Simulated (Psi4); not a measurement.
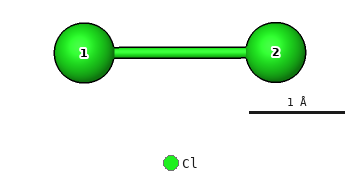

Figure 1. The structure as given in the input (ball-and-stick view, seen on its broad side; atoms are numbered from 1 in the order of the input).

## Run report: Cl₂, field calculation

System: Cl₂, SMILES ClCl.
Method: CCSD/LANL2DZ, RHF, core potentials LANL2DZ, in an applied electric field (Psi4 1.11).

The geometry comes from this level: GFN2-xTB.

## The input (calc.inp)
```
memory 1600 MB

molecule {
  0 1
  Cl
  Cl 1 R2

  R2 = 2.015612
  units angstrom
  symmetry c1
  no_reorient
  no_com
}

set globals {
  scf_type        df
  num_frozen_docc 0
  cc_type         df
  perturb_h       true
  perturb_with    dipole
  perturb_dipole  [-0.002, -0.0, -0.0]
}

e = energy("ccsd/LANL2DZ")
```

Machine: 1 thread of Intel Xeon @ 2.60GHz (Ice Lake), 24 GiB of memory available, shared host.

Launched with:
```bash
psi4 -n 1 calc.inp calc.out
```

## Log
```
Psi4 1.11 release

    For method 'CCSD', SCF Algorithm Type (re)set to DISK_DF.

   => Loading Basis Set <=

    Name: LANL2DZ
    Role: ORBITAL
    Keyword: BASIS

    !!!  WARNING: ECP capability is in beta. Please check occupations closely.  !!!

         ---------------------------------------------------------
                                   SCF
                              RHF Reference
                        1 Threads,   1525 MiB Core
         ---------------------------------------------------------

  ==> Geometry <==

    Molecular point group: c1
    Full point group: D_inf_h

    Geometry (in Angstrom), charge = 0, multiplicity = 1:

       Center              X                  Y                   Z               Mass
    ------------   -----------------  -----------------  -----------------  -----------------
         CL           0.000000000000     0.000000000000    -1.007806000000    34.968852682000
         CL           0.000000000000     0.000000000000     1.007806000000    34.968852682000

  Running in c1 symmetry.

  Rotational constants: A = ************  B =      0.23732  C =      0.23732 [cm^-1]
  Rotational constants: A = ************  B =   7114.62380  C =   7114.62380 [MHz]
  Nuclear repulsion =   12.864421983412482

  Charge       = 0
  Multiplicity = 1
  Electrons    = 14
  Nalpha       = 7
  Nbeta        = 7

  ==> Algorithm <==

  SCF Algorithm Type is DISK_DF.
  DIIS enabled.
  MOM disabled.
  Fractional occupation disabled.
  Guess Type is SAD.
  Energy threshold   = 1.00e-08
  Density threshold  = 1.00e-08
  Integral threshold = 1.00e-12

  ==> Primary Basis <==

  Basis Set: LANL2DZ
    Blend: LANL2DZ
    Number of shells: 8
    Number of basis functions: 16
    Number of Cartesian functions: 16
    Spherical Harmonics?: false
    Max angular momentum: 1

  Core potential: LANL2DZ
    Number of shells: 6
    Number of ECP primitives: 32
    Number of ECP core electrons: 20
    Max angular momentum: 2

   => Loading Basis Set <=

    Name: (LANL2DZ AUX)
    Role: JKFIT
    Keyword: DF_BASIS_SCF

  ==> Integral Setup <==

  ==> DiskDFJK: Density-Fitted J/K Matrices <==

    J tasked:                  Yes
    K tasked:                  Yes
    wK tasked:                  No
    Integrals threads:           1
    Memory [MiB]:             1144
    Algorithm:                Core
    Integral Cache:           SAVE
    Schwarz Cutoff:          1E-12
    Fitting Condition:       1E-10

   => Auxiliary Basis Set <=

  Basis Set: (LANL2DZ AUX)
    Blend: DEF2-UNIVERSAL-JKFIT
    Number of shells: 76
    Number of basis functions: 310
    Number of Cartesian functions: 310
    Spherical Harmonics?: false
    Max angular momentum: 4

  Perturbing V by -0.002000 mu(x).
  Minimum eigenvalue in the overlap matrix is 5.3148828031E-02.
  Reciprocal condition number of the overlap matrix is 1.9638269553E-02.
    Using symmetric orthogonalization.

  ==> Pre-Iterations <==

  SCF Guess: Superposition of Atomic Densities via on-the-fly atomic UHF (no occupation information).

   -------------------------
    Irrep   Nso     Nmo
   -------------------------
     A         16      16
   -------------------------
    Total      16      16
   -------------------------

  ==> Iterations <==

                           Total Energy        Delta E     RMS |[F,P]|

   @DF-RHF iter SAD:   -26.36051322618414   -2.63605e+01   0.00000e+00
   @DF-RHF iter   1:   -29.32783713005427   -2.96732e+00   8.15393e-03 DIIS/ADIIS
   @DF-RHF iter   2:   -29.33897741437262   -1.11403e-02   1.44158e-03 DIIS/ADIIS
   @DF-RHF iter   3:   -29.33946791078781   -4.90496e-04   3.20960e-04 DIIS/ADIIS
   @DF-RHF iter   4:   -29.33949408549501   -2.61747e-05   3.06146e-05 DIIS
   @DF-RHF iter   5:   -29.33949431050745   -2.25012e-07   2.33515e-06 DIIS
   @DF-RHF iter   6:   -29.33949431181912   -1.31167e-09   2.29536e-07 DIIS
   @DF-RHF iter   7:   -29.33949431184945   -3.03331e-11   8.96781e-08 DIIS
   @DF-RHF iter   8:   -29.33949431185961   -1.01537e-11   2.30907e-08 DIIS
   @DF-RHF iter   9:   -29.33949431186030   -6.96332e-13   6.68690e-09 DIIS
  Energy and wave function converged.

  ==> Post-Iterations <==

    Orbital Energies [Eh]
    ---------------------

    Doubly Occupied:

       1A     -1.227422     2A     -1.015849     3A     -0.581151
       4A     -0.580958     5A     -0.580266     6A     -0.465285
       7A     -0.465279

    Virtual:

       8A      0.005479     9A      0.827251    10A      0.827253
      11A      0.832938    12A      0.905661    13A      0.905670
      14A      0.969031    15A      4.506655    16A      7.266638

    Final Occupation by Irrep:
              A
    DOCC [     7 ]
    NA   [     7 ]
    NB   [     7 ]

  @DF-RHF Final Energy:   -29.33949431186030

   => Energetics <=

    Nuclear Repulsion Energy =             12.8644219834124822
    One-Electron Energy =                 -74.5754101544813750
    Two-Electron Energy =                  32.3714938592085844
    Total Energy =                        -29.3394943118603067

Computation Completed

Properties will be evaluated at   0.000000,   0.000000,   0.000000 [a0]

Properties computed using the SCF density matrix

 Multipole Moments:

 ------------------------------------------------------------------------------------
     Multipole            Electronic (a.u.)      Nuclear  (a.u.)        Total (a.u.)
 ------------------------------------------------------------------------------------

 L = 1.  Multiply by 2.5417464519 to convert [e a0] to [Debye]
 Dipole X            :          0.0017350            0.0000000            0.0017350
 Dipole Y            :          0.0000000            0.0000000            0.0000000
 Dipole Z            :         -0.0000001            0.0000000           -0.0000001
 Magnitude           :                                                    0.0017350

 ------------------------------------------------------------------------------------

	total time  =          1 seconds =       0.02 minutes
  Constructing Basis Sets for FNOCC...

   => Loading Basis Set <=

    Name: (LANL2DZ AUX)
    Role: JKFIT
    Keyword: DF_BASIS_SCF

   => Loading Basis Set <=

    Name: (LANL2DZ AUX)
    Role: RIFIT
    Keyword: DF_BASIS_CC

        *******************************************************
        *                                                     *
        *                       DF-CCSD                       *
        *                 Density-fitted CCSD                 *
        *                                                     *
        *                                                     *
        *******************************************************

  ==> 3-index integrals <==

 => Primary Basis Set <=

  Basis Set: LANL2DZ
    Blend: LANL2DZ
    Number of shells: 8
    Number of basis functions: 16
    Number of Cartesian functions: 16
    Spherical Harmonics?: false
    Max angular momentum: 1

  Core potential: LANL2DZ
    Number of shells: 6
    Number of ECP primitives: 32
    Number of ECP core electrons: 20
    Max angular momentum: 2

 => Auxiliary Basis Set <=

  Basis Set: (LANL2DZ AUX)
    Blend: DEF2-QZVPP-RI
    Number of shells: 82
    Number of basis functions: 334
    Number of Cartesian functions: 444
    Spherical Harmonics?: true
    Max angular momentum: 5

  DFTensor Memory: Qso construction needs 0.002 GiB; user supplied 1.416 GiB.
    Number of auxiliary functions:         334

  ==> Memory <==

        Total memory available:              1.490 [GiB]
        CCSD memory requirements:            0.001 [GiB]
            3-index integrals:               0.001 [GiB]
            CCSD intermediates:              0.001 [GiB]

  ==> Input parameters <==

        Freeze core orbitals?                  no
        Use frozen natural orbitals?           no
        r_convergence:                  1.000e-07
        e_convergence:                  1.000e-06
        Number of DIIS vectors:                 8
        Number of frozen core orbitals:         0
        Number of active occupied orbitals:     7
        Number of active virtual orbitals:      9
        Number of frozen virtual orbitals:      0

  Begin singles and doubles coupled cluster iterations

   Iter  DIIS          Energy       d(Energy)          |d(T)|     time
      0   0 1   -0.0726524635   -0.0726524635    0.1698882123        0
      1   1 1   -0.0809429193   -0.0082904557    0.0360767675        0
      2   2 1   -0.0830700049   -0.0021270857    0.0145572528        0
      3   3 1   -0.0843403848   -0.0012703798    0.0068124232        0
      4   4 1   -0.0843521251   -0.0000117403    0.0010293090        0
      5   5 1   -0.0843469628    0.0000051623    0.0005503015        0
      6   6 1   -0.0843511933   -0.0000042305    0.0001447416        0
      7   7 1   -0.0843515572   -0.0000003639    0.0000277706        0
      8   8 1   -0.0843514973    0.0000000599    0.0000044981        0
      9   8 2   -0.0843515112   -0.0000000139    0.0000010960        0
     10   8 3   -0.0843515040    0.0000000072    0.0000002763        0
     11   8 4   -0.0843515027    0.0000000013    0.0000001476        0
     12   8 5   -0.0843515025    0.0000000002    0.0000000717        0

  CCSD iterations converged!

        T1 diagnostic:                        0.004654696347
        D1 diagnostic:                        0.011821360873

        OS MP2 correlation energy:           -0.058898862552
        SS MP2 correlation energy:           -0.013753600989
        MP2 correlation energy:              -0.072652463541
      * MP2 total energy:                   -29.412146775402

        OS CCSD correlation energy:          -0.071564182382
        SS CCSD correlation energy:          -0.012787320155
        CCSD correlation energy:             -0.084351502537
      * CCSD total energy:                  -29.423845814398

  Total time for CCSD iterations:       0.05 s (user)
                                        0.04 s (system)
                                           0 s (total)

  Time per iteration:                   0.00 s (user)
                                        0.00 s (system)
                                        0.00 s (total)

	total time  =          0 seconds =       0.00 minutes

	total time  =          0 seconds =       0.00 minutes

    Psi4 run time: 0:00:00.89
```

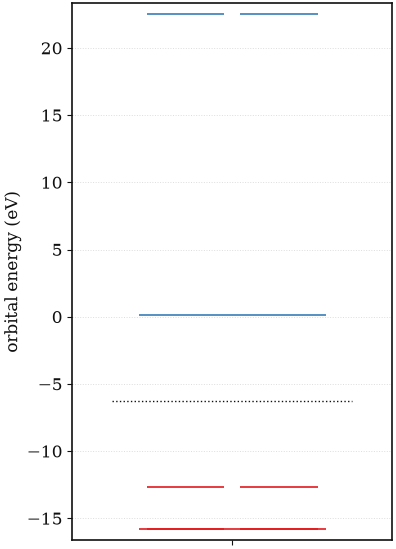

Figure 2. Orbital energies near the frontier (SCF reference); the dotted line parts filled from empty levels, and levels within 0.02 eV of each other stand side by side. Highest filled −12.66 eV, lowest empty 0.15 eV, 12.81 eV apart.

## Key numbers

```tsv
quantity	value
outcome	converged
total energy	−29.423846 hartree
SCF energy	−29.339494 hartree
MP2 energy	−29.412147 hartree
CCSD energy	−29.423846 hartree
correlation energy	−0.084352 hartree
basis functions	16
T1 diagnostic	0.005
HOMO of the SCF reference	−12.66 eV
LUMO of the SCF reference	0.15 eV
wall time	2.1 s
peak memory	0.18 GiB
```
